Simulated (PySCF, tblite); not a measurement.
# C4H13PSi2: infrared bands, NMR shifts, electronic excitations, core binding energies and K edges in gas and solvents, part 3 of 4

tblite 0.8.0 and PySCF 2.14.0. Atoms count from 0. Earlier steps stand in the parts before.

**8. Core-electron binding energies: SCAN, X2C**

The job: settings as JSON, then the geometry in Å.

```
{"job": {"kind": "xps"}, "charge": 0, "multiplicity": 1}
C     -2.518701     0.432726    -1.443077
C     -2.312258    -0.573537    -0.341582
C     -1.855499    -0.156687     1.018285
C     -0.935107    -0.975634     0.138070
Si     0.665974    -0.259463    -0.501617
P      2.289263    -0.872253     0.957100
Si     3.885609     0.544382     0.216921
H     -2.399917    -0.030299    -2.435379
H     -1.801887     1.264643    -1.372168
H     -3.530624     0.864854    -1.394187
H     -3.033698    -1.398491    -0.357918
H     -2.290614    -0.639337     1.897445
H     -1.611112     0.901127     1.165546
H     -0.836345    -2.029360     0.425590
H      0.569600     1.228683    -0.639243
H      1.054638    -0.826369    -1.830789
H      1.833182    -0.007705     2.001121
H      3.405972     1.949807     0.033477
H      5.023203     0.546791     1.185473
H      4.369142     0.028022    -1.099210
```

Method: delta-SCF UKS SCAN, pcX-2 on the ionised atom, pcseg-1 elsewhere, spin-free X2C.

Log:

```text
ground state, core basis on atom 0 (C), 206 functions
  cycle   1  E = -1082.26610962  |g| = 4.94e-01
  cycle   2  E = -1082.20099834  |g| = 6.86e-01
  cycle   3  E = -1082.33620332  |g| = 6.79e-02
  cycle   4  E = -1082.33727648  |g| = 3.47e-02
  cycle   5  E = -1082.33759510  |g| = 7.70e-03
  cycle   6  E = -1082.33761110  |g| = 2.79e-03
  cycle   7  E = -1082.33761401  |g| = 8.20e-04
  cycle   8  E = -1082.33761372  |g| = 2.13e-04
  E(ground) = -1082.43129765 Eh
hole in C 1s of atom 0
  cycle   1  E = -1071.09476542  |g| = 1.50e+00
  cycle   2  E = -1068.98977602  |g| = 2.28e+00
  cycle   3  E = -1071.46870180  |g| = 5.09e-01
  cycle   4  E = -1071.58068565  |g| = 3.26e-01
  cycle   5  E = -1071.65432249  |g| = 7.83e-02
  cycle   6  E = -1071.65763292  |g| = 2.03e-02
  cycle   7  E = -1071.65789125  |g| = 7.32e-03
  cycle   8  E = -1071.65792520  |g| = 2.84e-03
  cycle   9  E = -1071.65792993  |g| = 1.39e-03
  cycle  10  E = -1071.65793220  |g| = 7.41e-04
  cycle  11  E = -1071.65793204  |g| = 2.92e-04
  E(ion) = -1071.75055603 Eh   <S^2> = 0.7678   hole on atom = 1.000   binding energy = 290.638 eV
ground state, core basis on atom 1 (C), 206 functions
  cycle   1  E = -1082.33956181  |g| = 5.95e-02
  cycle   2  E = -1082.33951931  |g| = 2.51e-02
  cycle   3  E = -1082.33957620  |g| = 1.99e-02
  cycle   4  E = -1082.33967817  |g| = 1.73e-03
  cycle   5  E = -1082.33968070  |g| = 5.36e-04
  cycle   6  E = -1082.33968026  |g| = 5.96e-05
  E(ground) = -1082.43366405 Eh
hole in C 1s of atom 1
  cycle   1  E = -1071.07633593  |g| = 1.52e+00
  cycle   2  E = -1067.43107496  |g| = 2.74e+00
  cycle   3  E = -1071.42823287  |g| = 5.58e-01
  cycle   4  E = -1071.59749225  |g| = 2.87e-01
  cycle   5  E = -1071.65158163  |g| = 1.11e-01
  cycle   6  E = -1071.65915549  |g| = 2.84e-02
  cycle   7  E = -1071.65964278  |g| = 1.08e-02
  cycle   8  E = -1071.65971776  |g| = 4.59e-03
  cycle   9  E = -1071.65973381  |g| = 1.94e-03
  cycle  10  E = -1071.65973666  |g| = 8.05e-04
  cycle  11  E = -1071.65973642  |g| = 4.14e-04
  E(ion) = -1071.75246826 Eh   <S^2> = 0.7719   hole on atom = 1.000   binding energy = 290.650 eV
ground state, core basis on atom 2 (C), 206 functions
  cycle   1  E = -1082.33894865  |g| = 5.79e-02
  cycle   2  E = -1082.33888432  |g| = 2.41e-02
  cycle   3  E = -1082.33888228  |g| = 2.41e-02
  cycle   4  E = -1082.33902825  |g| = 2.06e-03
  cycle   5  E = -1082.33902953  |g| = 2.96e-04
  E(ground) = -1082.43316362 Eh
hole in C 1s of atom 2
  cycle   1  E = -1071.08454285  |g| = 1.51e+00
  cycle   2  E = -1069.42838018  |g| = 2.19e+00
  cycle   3  E = -1071.53800594  |g| = 4.62e-01
  cycle   4  E = -1071.63017496  |g| = 2.14e-01
  cycle   5  E = -1071.65868286  |g| = 9.00e-02
  cycle   6  E = -1071.66360374  |g| = 1.85e-02
  cycle   7  E = -1071.66381661  |g| = 9.77e-03
  cycle   8  E = -1071.66388820  |g| = 3.09e-03
  cycle   9  E = -1071.66389728  |g| = 1.79e-03
  cycle  10  E = -1071.66390097  |g| = 9.08e-04
  cycle  11  E = -1071.66390104  |g| = 3.58e-04
  E(ion) = -1071.75683279 Eh   <S^2> = 0.7717   hole on atom = 1.000   binding energy = 290.518 eV
ground state, core basis on atom 3 (C), 206 functions
  cycle   1  E = -1082.33989862  |g| = 5.87e-02
  cycle   2  E = -1082.33980101  |g| = 2.79e-02
  cycle   3  E = -1082.33982545  |g| = 2.59e-02
  cycle   4  E = -1082.33999599  |g| = 2.36e-03
  cycle   5  E = -1082.33999771  |g| = 4.86e-04
  E(ground) = -1082.43391774 Eh
hole in C 1s of atom 3
  cycle   1  E = -1071.09083184  |g| = 1.52e+00
  cycle   2  E = -1069.88252070  |g| = 2.13e+00
  cycle   3  E = -1071.60459689  |g| = 3.96e-01
  cycle   4  E = -1071.66359105  |g| = 1.73e-01
  cycle   5  E = -1071.68088682  |g| = 5.93e-02
  cycle   6  E = -1071.68308063  |g| = 1.16e-02
  cycle   7  E = -1071.68316575  |g| = 7.19e-03
  cycle   8  E = -1071.68320563  |g| = 2.29e-03
  cycle   9  E = -1071.68320894  |g| = 1.39e-03
  cycle  10  E = -1071.68321190  |g| = 5.76e-04
  cycle  11  E = -1071.68321232  |g| = 1.87e-04
  E(ion) = -1071.77586242 Eh   <S^2> = 0.7724   hole on atom = 1.000   binding energy = 290.020 eV
ground state, core basis on atom 4 (Si), 217 functions
  cycle   1  E = -1082.43247286  |g| = 2.86e-01
  cycle   2  E = -1082.43246122  |g| = 3.77e-02
  cycle   3  E = -1082.43227570  |g| = 3.90e-02
  cycle   4  E = -1082.43261568  |g| = 9.96e-03
  cycle   5  E = -1082.43264274  |g| = 9.60e-04
  cycle   6  E = -1082.43264285  |g| = 2.01e-04
  E(ground) = -1082.48495442 Eh
hole in Si 1s of atom 4
  cycle   1  E = -1013.50434451  |g| = 4.35e+00
  cycle   2  E = -1013.18731232  |g| = 2.31e+00
  cycle   3  E = -1013.77241331  |g| = 1.04e+00
  cycle   4  E = -1014.47839765  |g| = 3.85e-01
  cycle   5  E = -1014.57460863  |g| = 1.17e-01
  cycle   6  E = -1014.58069651  |g| = 5.23e-02
  cycle   7  E = -1014.58206308  |g| = 1.59e-02
  cycle   8  E = -1014.58220785  |g| = 4.85e-03
  cycle   9  E = -1014.58222213  |g| = 1.59e-03
  cycle  10  E = -1014.58222361  |g| = 3.53e-04
  E(ion) = -1014.64208902 Eh   <S^2> = 0.7525   hole on atom = 1.000   binding energy = 1846.098 eV
hole in Si 2p of atom 4
  cycle   1  E = -1078.16328952  |g| = 1.24e+00
  cycle   2  E = -1077.70947483  |g| = 1.33e+00
  cycle   3  E = -1078.39577015  |g| = 3.87e-01
  cycle   4  E = -1078.49662113  |g| = 1.21e-01
  cycle   5  E = -1078.50539895  |g| = 4.36e-02
  cycle   6  E = -1078.50653072  |g| = 9.79e-03
  cycle   7  E = -1078.50657994  |g| = 4.29e-03
  cycle   8  E = -1078.50659024  |g| = 1.55e-03
  cycle   9  E = -1078.50659109  |g| = 5.57e-04
  cycle  10  E = -1078.50659295  |g| = 2.63e-04
  E(ion) = -1078.56997094 Eh   <S^2> = 0.7536   hole on atom = 1.002   binding energy = 106.532 eV
  2p3/2 = 106.308 eV   2p1/2 = 106.932 eV
ground state, core basis on atom 5 (P), 217 functions
  cycle   1  E = -1082.45061079  |g| = 3.40e-01
  cycle   2  E = -1082.45024441  |g| = 5.03e-02
  cycle   3  E = -1082.44934957  |g| = 7.33e-02
  cycle   4  E = -1082.45116338  |g| = 4.23e-03
  cycle   5  E = -1082.45116353  |g| = 1.78e-03
  cycle   6  E = -1082.45116562  |g| = 3.42e-04
  E(ground) = -1082.51510118 Eh
hole in P 1s of atom 5
  cycle   1  E = -1002.30278324  |g| = 4.72e+00
  cycle   2  E = -1000.44857360  |g| = 2.63e+00
  cycle   3  E = -990.66078153  |g| = 3.31e+00
  cycle   4  E = -1003.34365139  |g| = 4.53e-01
  cycle   5  E = -1003.39173025  |g| = 3.76e-01
  cycle   6  E = -1003.47256879  |g| = 5.11e-02
  cycle   7  E = -1003.47368892  |g| = 1.75e-02
  cycle   8  E = -1003.47386038  |g| = 8.57e-03
  cycle   9  E = -1003.47389965  |g| = 2.20e-03
  cycle  10  E = -1003.47390394  |g| = 1.07e-03
  cycle  11  E = -1003.47390315  |g| = 2.74e-04
  E(ion) = -1003.53761403 Eh   <S^2> = 0.7520   hole on atom = 1.000   binding energy = 2149.087 eV
hole in P 2p of atom 5
  cycle   1  E = -1077.03898355  |g| = 1.39e+00
  cycle   2  E = -1075.12793451  |g| = 1.83e+00
  cycle   3  E = -1077.04121007  |g| = 7.67e-01
  cycle   4  E = -1077.43595488  |g| = 1.42e-01
  cycle   5  E = -1077.44464453  |g| = 9.24e-02
  cycle   6  E = -1077.44926354  |g| = 2.43e-02
  cycle   7  E = -1077.44958313  |g| = 8.85e-03
  cycle   8  E = -1077.44962458  |g| = 3.35e-03
  cycle   9  E = -1077.44963007  |g| = 9.21e-04
  cycle  10  E = -1077.44962943  |g| = 5.02e-04
  cycle  11  E = -1077.44962918  |g| = 2.16e-04
  E(ion) = -1077.52274304 Eh   <S^2> = 0.7535   hole on atom = 1.002   binding energy = 135.849 eV
  2p3/2 = 135.603 eV   2p1/2 = 136.493 eV
ground state, core basis on atom 6 (Si), 217 functions
  cycle   1  E = -1082.43028572  |g| = 2.89e-01
  cycle   2  E = -1082.42986487  |g| = 5.73e-02
  cycle   3  E = -1082.42913972  |g| = 6.71e-02
  cycle   4  E = -1082.43087145  |g| = 9.04e-03
  cycle   5  E = -1082.43089236  |g| = 1.79e-03
  cycle   6  E = -1082.43089341  |g| = 2.55e-04
  E(ground) = -1082.48291905 Eh
hole in Si 1s of atom 6
  cycle   1  E = -1013.49966485  |g| = 4.35e+00
  cycle   2  E = -1008.58572695  |g| = 3.16e+00
  cycle   3  E = -981.28895986  |g| = 5.31e+00
  cycle   4  E = -1013.82452958  |g| = 9.09e-01
  cycle   5  E = -1014.26996887  |g| = 6.24e-01
  cycle   6  E = -1014.54470065  |g| = 1.97e-01
  cycle   7  E = -1014.56889097  |g| = 6.02e-02
  cycle   8  E = -1014.57072152  |g| = 3.33e-02
  cycle   9  E = -1014.57134880  |g| = 6.91e-03
  cycle  10  E = -1014.57137672  |g| = 2.33e-03
  cycle  11  E = -1014.57137919  |g| = 7.64e-04
  cycle  12  E = -1014.57137960  |g| = 3.19e-04
  E(ion) = -1014.63132146 Eh   <S^2> = 0.7528   hole on atom = 1.000   binding energy = 1846.336 eV
hole in Si 2p of atom 6
  cycle   1  E = -1078.15805371  |g| = 1.23e+00
  cycle   2  E = -1074.86802344  |g| = 2.33e+00
  cycle   3  E = -1078.15879086  |g| = 7.15e-01
  cycle   4  E = -1078.46347954  |g| = 2.44e-01
  cycle   5  E = -1078.48874426  |g| = 9.46e-02
  cycle   6  E = -1078.49439327  |g| = 2.99e-02
  cycle   7  E = -1078.49495520  |g| = 8.43e-03
  cycle   8  E = -1078.49500296  |g| = 2.86e-03
  cycle   9  E = -1078.49500644  |g| = 1.21e-03
  cycle  10  E = -1078.49500701  |g| = 4.23e-04
  E(ion) = -1078.55837459 Eh   <S^2> = 0.7533   hole on atom = 1.002   binding energy = 106.792 eV
  2p3/2 = 106.574 eV   2p1/2 = 107.197 eV
```

Wall time 8.3 min (1 thread of Intel Xeon at 2.50GHz, shared host); peak memory 0.73 GiB.

The holes in one table. −ε is the ground-state orbital energy:

| hole | stands for | environment | ΔSCF (eV; 2p as the shell's mean) | −ε (eV) | ⟨S²⟩ |
| --- | --- | --- | --- | --- | --- |
| C1s on C0 | C0 | methyl carbon | 290.64 | 273.6 | 0.768 |
| C1s on C1 | C1 | three-membered-ring carbon | 290.65 | 274.1 | 0.772 |
| C1s on C2 | C2 | three-membered-ring carbon | 290.52 | 273.9 | 0.772 |
| C1s on C3 | C3 | three-membered-ring carbon | 290.02 | 273.7 | 0.772 |
| Si1s on Si4 | Si4 | silicon bonded to C, P, 2 H | 1846.10 | 1793.4 | 0.753 |
| Si2p on Si4 | Si4 | silicon bonded to C, P, 2 H | 106.52 | 96.2 | 0.754 |
| P1s on P5 | P5 | phosphorus bonded to 2 Si, H | 2149.09 | 2092.4 | 0.752 |
| P2p on P5 | P5 | phosphorus bonded to 2 Si, H | 135.90 | 125.4 | 0.753 |
| Si1s on Si6 | Si6 | silicon bonded to P, 3 H | 1846.34 | 1793.5 | 0.753 |
| Si2p on Si6 | Si6 | silicon bonded to P, 3 H | 106.78 | 96.3 | 0.753 |

With the spin-orbit splitting: Si4 2p3/2 106.31, 2p1/2 106.93 eV; P5 2p3/2 135.60, 2p1/2 136.49 eV; Si6 2p3/2 106.57, 2p1/2 107.20 eV. The table gives each 2p level as the mean over the whole 2p shell (two parts 2p3/2, one part 2p1/2), which differs a little from the single hole in the log.

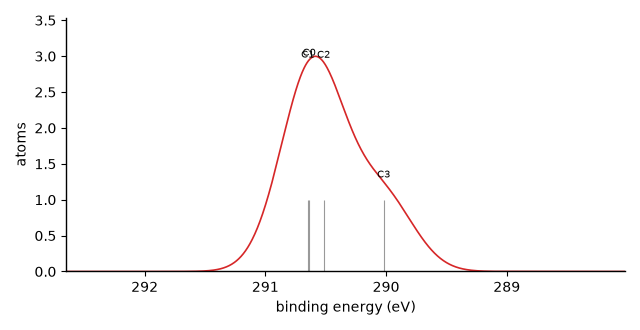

The C1s photoelectron lines, weighted by the number of atoms. Lines are broadened to a width of 0.60 eV (Gaussian).

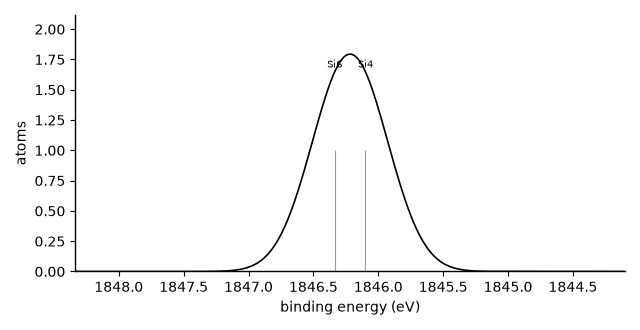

The Si1s photoelectron lines, weighted by the number of atoms. Lines are broadened to a width of 0.60 eV (Gaussian).

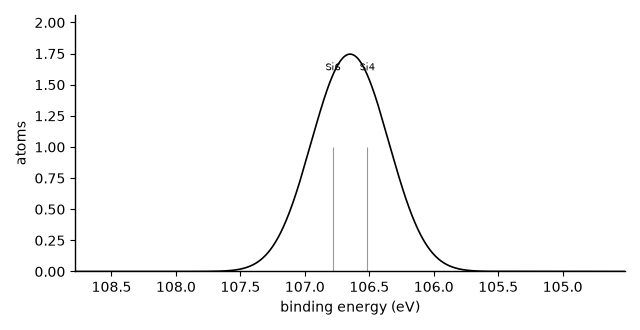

The Si2p photoelectron lines, weighted by the number of atoms. Lines are broadened to a width of 0.60 eV (Gaussian).

**9. Shielding tensors: PBE0/pcSseg-1 in dimethylsulfoxide**

Same as in step 8 but for these lines:

```diff
@@ -1,2 +1,2 @@
-{"job": {"kind": "xps"}, "charge": 0, "multiplicity": 1}
+{"job": {"kind": "nmr", "xc": "PBE0", "basis": "pcSseg-1", "solvent": "dimethylsulfoxide", "pop": true}, "charge": 0, "multiplicity": 1}
 C     -2.518701     0.432726    -1.443077
```

With the program's defaults for keys left out, this is: GIAO PBE0/pcSseg-1 NMR shielding, non-relativistic, IEF-PCM dimethylsulfoxide.

Log:

```text
coarse grid: 17280 points
cycle   1  E = -1079.8703112705  dE =  3.803e-01  |g| = 3.575e-01  |ddm| = 3.904e+00
cycle   2  E = -1079.8643144958  dE =  5.997e-03  |g| = 3.963e-01  |ddm| = 7.191e-01
cycle   3  E = -1079.9055222898  dE = -4.121e-02  |g| = 4.124e-02  |ddm| = 4.057e-01
cycle   4  E = -1079.9058443023  dE = -3.220e-04  |g| = 1.924e-02  |ddm| = 5.886e-02
cycle   5  E = -1079.9059330321  dE = -8.873e-05  |g| = 3.623e-03  |ddm| = 2.116e-02
cycle   6  E = -1079.9059358419  dE = -2.810e-06  |g| = 8.905e-04  |ddm| = 4.101e-03
final grid: 150448 points
cycle   7  E = -1079.9466610787  dE = -3.097e-05  |g| = 7.753e-03  |ddm| = 3.197e-02
cycle   8  E = -1079.9466538525  dE =  7.226e-06  |g| = 9.403e-03  |ddm| = 1.668e-02
cycle   9  E = -1079.9466769824  dE = -2.313e-05  |g| = 5.407e-04  |ddm| = 9.067e-03
cycle  10  E = -1079.9466770391  dE = -5.674e-08  |g| = 1.805e-04  |ddm| = 6.412e-04
cycle  11  E = -1079.9466770468  dE = -7.683e-09  |g| = 3.295e-05  |ddm| = 1.668e-04
cycle  12  E = -1079.9466770470  dE = -2.171e-10  |g| = 1.114e-05  |ddm| = 4.522e-05
converged SCF energy = -1079.9466770470

GIAO shielding tensors (ppm)
atom      isotropic    diamagn.    paramagn.     s11        s22        s33       span
  0 C      167.205     247.025     -79.820    152.585    161.108    187.923     35.339
  1 C      170.786     255.975     -85.190    143.140    163.161    206.056     62.916
  2 C      171.530     252.554     -81.024    144.530    166.103    203.956     59.427
  3 C      182.055     255.076     -73.021    148.136    179.886    218.142     70.006
  4 Si     380.914     882.118    -501.204    338.601    371.873    432.268     93.666
  5 P      639.116     970.323    -331.208    574.385    613.242    729.719    155.334
  6 Si     423.628     878.794    -455.166    381.122    424.040    465.722     84.600
  7 H       29.738      29.083       0.655     25.223     27.216     36.775     11.552
  8 H       30.832      30.811       0.021     25.290     31.002     36.205     10.915
  9 H       29.782      26.958       2.825     24.863     26.818     37.666     12.803
 10 H       30.138      31.375      -1.237     22.741     27.499     40.175     17.434
 11 H       30.257      31.167      -0.909     25.047     25.458     40.268     15.221
 12 H       31.111      32.274      -1.163     26.333     28.778     38.221     11.888
 13 H       31.342      32.797      -1.454     23.512     29.145     41.370     17.857
 14 H       27.135      31.728      -4.593     22.095     28.425     30.884      8.789
 15 H       26.854      31.023      -4.169     22.300     26.524     31.737      9.436
 16 H       29.951      31.673      -1.722     23.648     27.810     38.396     14.748
 17 H       27.143      28.206      -1.063     23.091     25.920     32.418      9.327
 18 H       27.053      27.328      -0.276     23.195     24.540     33.423     10.227
 19 H       27.320      28.126      -0.807     23.851     25.235     32.873      9.022
```

It took 1.8 min on 1 thread of Intel Xeon at 2.50GHz, shared host; peak memory 1.3 GiB.

Key values: δ C0 18.3, C1 14.7, C2 14.0, C3 3.4, H15 4.39, H14 4.10 ppm.

**10. NMR shieldings: PBE0/pcSseg-1 in tetrahydrofuran**

Same as in step 9 but for these lines:

```diff
@@ -1,2 +1,2 @@
-{"job": {"kind": "nmr", "xc": "PBE0", "basis": "pcSseg-1", "solvent": "dimethylsulfoxide", "pop": true}, "charge": 0, "multiplicity": 1}
+{"job": {"kind": "nmr", "xc": "PBE0", "basis": "pcSseg-1", "solvent": "tetrahydrofuran", "pop": false}, "charge": 0, "multiplicity": 1}
 C     -2.518701     0.432726    -1.443077
```

With the program's defaults for keys left out, this is: GIAO PBE0/pcSseg-1 NMR shielding, non-relativistic, IEF-PCM tetrahydrofuran.

Log:

```text
coarse grid: 17280 points
cycle   1  E = -1079.8693946540  dE =  3.811e-01  |g| = 3.587e-01  |ddm| = 3.904e+00
cycle   2  E = -1079.8628843032  dE =  6.510e-03  |g| = 3.995e-01  |ddm| = 7.250e-01
cycle   3  E = -1079.9048553843  dE = -4.197e-02  |g| = 4.178e-02  |ddm| = 4.127e-01
cycle   4  E = -1079.9051850758  dE = -3.297e-04  |g| = 1.950e-02  |ddm| = 5.988e-02
cycle   5  E = -1079.9052767029  dE = -9.163e-05  |g| = 3.652e-03  |ddm| = 2.170e-02
cycle   6  E = -1079.9052795526  dE = -2.850e-06  |g| = 8.967e-04  |ddm| = 4.080e-03
final grid: 150448 points
cycle   7  E = -1079.9460064425  dE = -3.085e-05  |g| = 7.768e-03  |ddm| = 3.195e-02
cycle   8  E = -1079.9459988439  dE =  7.599e-06  |g| = 9.484e-03  |ddm| = 1.683e-02
cycle   9  E = -1079.9460224050  dE = -2.356e-05  |g| = 5.406e-04  |ddm| = 9.223e-03
cycle  10  E = -1079.9460224615  dE = -5.646e-08  |g| = 1.816e-04  |ddm| = 6.388e-04
cycle  11  E = -1079.9460224693  dE = -7.774e-09  |g| = 3.294e-05  |ddm| = 1.682e-04
cycle  12  E = -1079.9460224695  dE = -2.262e-10  |g| = 1.107e-05  |ddm| = 4.577e-05
converged SCF energy = -1079.9460224695

GIAO shielding tensors (ppm)
atom      isotropic    diamagn.    paramagn.     s11        s22        s33       span
  0 C      167.074     246.950     -79.876    152.434    161.009    187.780     35.346
  1 C      170.729     256.001     -85.272    143.128    163.048    206.012     62.884
  2 C      171.392     252.505     -81.114    144.409    165.926    203.840     59.432
  3 C      182.002     254.991     -72.989    148.112    179.797    218.096     69.984
  4 Si     381.002     882.091    -501.089    338.864    371.961    432.180     93.315
  5 P      638.346     970.197    -331.851    573.733    611.554    729.751    156.018
  6 Si     423.764     878.819    -455.056    381.205    424.254    465.833     84.628
  7 H       29.737      29.074       0.663     25.230     27.212     36.768     11.538
  8 H       30.850      30.814       0.036     25.313     31.022     36.215     10.902
  9 H       29.787      26.958       2.829     24.876     26.827     37.659     12.782
 10 H       30.161      31.395      -1.234     22.764     27.534     40.185     17.420
 11 H       30.271      31.186      -0.915     25.064     25.489     40.262     15.198
 12 H       31.147      32.293      -1.146     26.376     28.832     38.233     11.857
 13 H       31.353      32.801      -1.448     23.533     29.156     41.368     17.835
 14 H       27.152      31.732      -4.581     22.121     28.446     30.888      8.767
 15 H       26.839      30.987      -4.148     22.287     26.499     31.732      9.445
 16 H       30.043      31.688      -1.645     23.758     27.944     38.426     14.668
 17 H       27.154      28.228      -1.074     23.104     25.932     32.426      9.322
 18 H       27.051      27.341      -0.290     23.200     24.536     33.416     10.215
 19 H       27.315      28.132      -0.818     23.849     25.227     32.868      9.019
```

Run time: 96 s. Hardware: 1 thread of Intel Xeon at 2.50GHz, shared host; peak memory 1.2 GiB.

This run: δ C0 18.2, C1 14.6, C2 13.9, C3 3.3, H15 4.40, H14 4.09 ppm.

**11. TDDFT and polarisability: CAM-B3LYP/def2-SVPD in dimethylsulfoxide**

Same as in step 10 but for these lines:

```diff
@@ -1,2 +1,2 @@
-{"job": {"kind": "nmr", "xc": "PBE0", "basis": "pcSseg-1", "solvent": "tetrahydrofuran", "pop": false}, "charge": 0, "multiplicity": 1}
+{"job": {"kind": "uv", "xc": "CAM-B3LYP", "basis": "def2-SVPD", "solvent": "dimethylsulfoxide", "nstates": 6, "ntriplets": 0}, "charge": 0, "multiplicity": 1}
 C     -2.518701     0.432726    -1.443077
```

Level: TDDFT CAM-B3LYP/def2-SVPD, vertical, IEF-PCM dimethylsulfoxide (non-equilibrium linear response), core orbitals frozen in the response.

Log:

```text
coarse grid: 17280 points
cycle   1  E = -1079.9191474210  dE =  4.688e-01  |g| = 2.944e-01  |ddm| = 6.146e+00
cycle   2  E = -1079.9368398100  dE = -1.769e-02  |g| = 2.062e-01  |ddm| = 9.557e-01
cycle   3  E = -1079.9482153196  dE = -1.138e-02  |g| = 4.346e-02  |ddm| = 3.908e-01
cycle   4  E = -1079.9487350705  dE = -5.198e-04  |g| = 1.450e-02  |ddm| = 1.066e-01
cycle   5  E = -1079.9487966903  dE = -6.162e-05  |g| = 2.769e-03  |ddm| = 3.632e-02
cycle   6  E = -1079.9487993186  dE = -2.628e-06  |g| = 8.170e-04  |ddm| = 7.783e-03
final grid: 150448 points
cycle   7  E = -1080.0932905032  dE = -2.867e-05  |g| = 3.108e-03  |ddm| = 9.175e-02
cycle   8  E = -1080.0932911574  dE = -6.542e-07  |g| = 2.855e-03  |ddm| = 1.313e-02
cycle   9  E = -1080.0932932524  dE = -2.095e-06  |g| = 1.631e-04  |ddm| = 4.375e-03
cycle  10  E = -1080.0932932605  dE = -8.080e-09  |g| = 1.201e-04  |ddm| = 8.244e-04
cycle  11  E = -1080.0932932643  dE = -3.822e-09  |g| = 1.296e-05  |ddm| = 2.427e-04
cycle  12  E = -1080.0932932644  dE = -9.845e-11  |g| = 5.833e-06  |ddm| = 5.838e-05
converged SCF energy = -1080.0932932644

Static polarisability (au): isotropic 186.812, principal 164.462 181.638 214.336

Singlet excitations
state   eV       nm        f      main configurations
  1   6.3261    196.0   0.02591   H->L 0.66, H->L+6 0.10
  2   6.4979    190.8   0.08908   H->L+1 0.79, H->L+2 0.12
  3   6.6542    186.3   0.18656   H->L+2 0.51, H->L 0.14, H->L+5 0.09
  4   6.7779    182.9   0.04914   H->L+3 0.74, H->L+2 0.11
  5   7.2266    171.6   0.00238   H-1->L+1 0.35, H-1->L 0.22, H-1->L+2 0.09
  6   7.2563    170.9   0.00474   H->L+5 0.32, H->L+4 0.24, H-1->L+1 0.12
```

It took 2.5 min on 1 thread of Intel Xeon at 2.50GHz, shared host; peak memory 1.6 GiB.

In short: HOMO -8.47 eV, LUMO 1.04 eV; lowest singlet 6.33 eV.

(Part 3 of 4 ends here.)
